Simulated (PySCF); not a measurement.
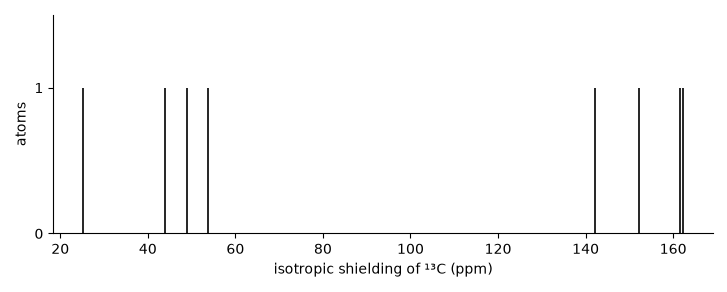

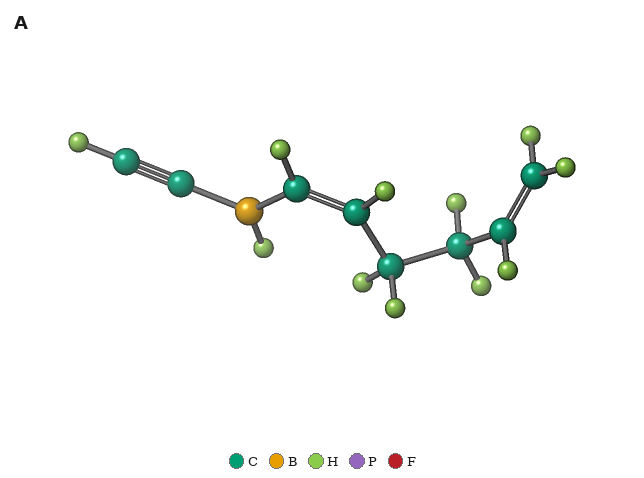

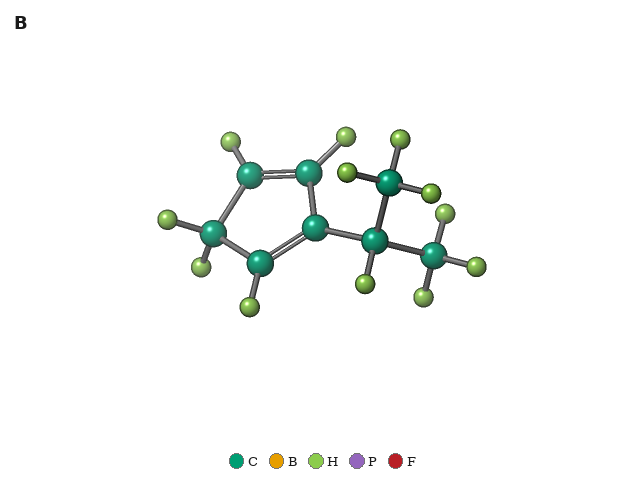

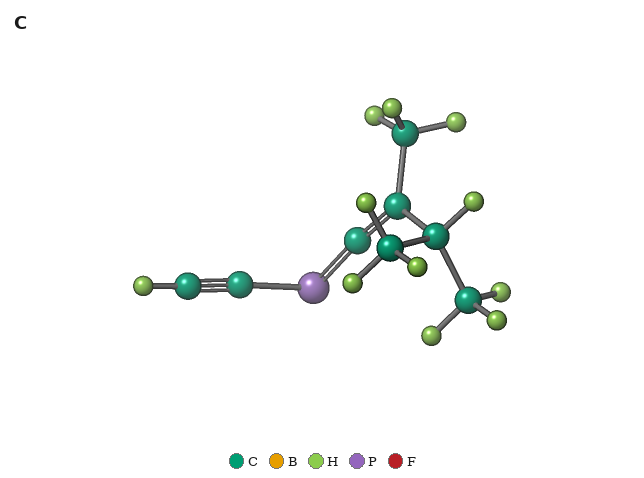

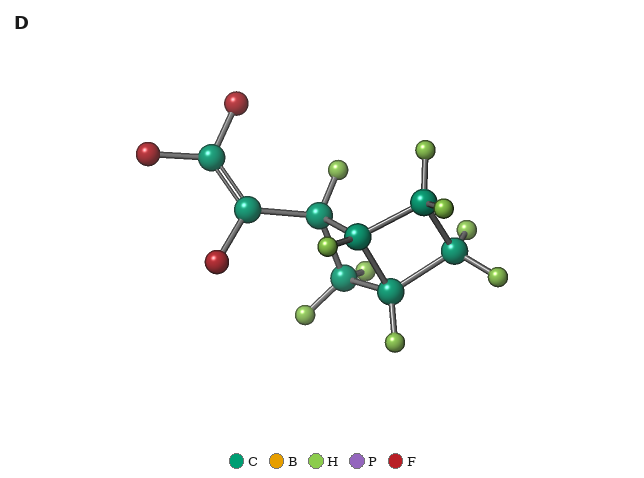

The sticks are computed shieldings of one of the molecules, for one fixed geometry (GFN2-xTB) with near-equal lines merged to their mean. Low shielding means a high chemical shift. Method: GIAO PBE0/pcSseg-1 NMR shielding, non-relativistic, gas phase (PySCF 2.14.0).

> Match the spectrum to a structure.

B, `CC(C)C1=CCC=C1`. Its 8 C atoms give lines at 25.2, 44.0, 49.0, 53.8, 142.1, 152.2, 161.5, 162.2 ppm.

The geometry is semi-empirical. Around B, P such bond lengths and angles can be off by a tenth of an ångström or more and by several degrees, and values that hang on the shape move with them.

Timing: 4 timed runs behind this (PBE0/pcSseg-1 NMR shielding; inputs of 20 atoms) took 38 to 89 s of wall time each, on 1 to 2 threads of various Arm Neoverse and Intel Xeon processors. The hosts were shared, so the times are rough.
